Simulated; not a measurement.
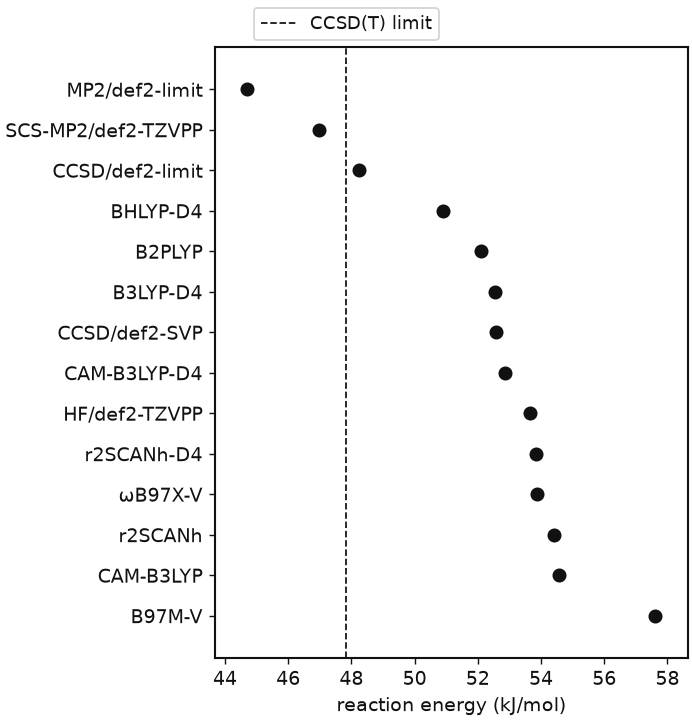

Electronic reaction energy of HfH₂O₂ClF ([OH][Hf]([OH])([F])[Cl]) + H₂O (O) → HfH₃O₃Cl ([OH][Hf]([OH])([OH])[Cl]) + HF (F) (SMILES in brackets) at several levels (functionals in def2-TZVPP unless a basis is named), isolated molecules at PBE0-D4 triple-zeta geometries, minima by their frequencies, no zero-point or thermal terms. The line is frozen-core CCSD(T) at the basis limit (MP2 extrapolated from triple and quadruple zeta, plus CCSD(T) less MP2 in a smaller set). B2PLYP holds a correlation term that converges slowly with the basis, so part of the distance to the limit is basis error. No dispersion term is added to B2PLYP, r2SCANh and CAM-B3LYP. The distance of SCS-MP2/def2-TZVPP and CCSD/def2-SVP to the limit includes basis error. Core potentials past Kr.

Question: What range do the values span, the line included?

Answer: From 44.7 kJ/mol (MP2/def2-limit) to 57.6 kJ/mol (B97M-V).

Question: What do zero-point energy and temperature add?

Answer: Zero-point change −4.7 kJ/mol; at 298.15 K and 1 bar the CCSD(T) limit plus thermal terms gives an enthalpy of reaction of 44.6 and a free energy of 47.2 kJ/mol (harmonic PBE0-D4 modes, ideal gas).

Caveats: outer-core shells are correlated without core-valence functions, which makes the correlated values less sure; spin-orbit coupling is left out, and with Hf it can shift these values.
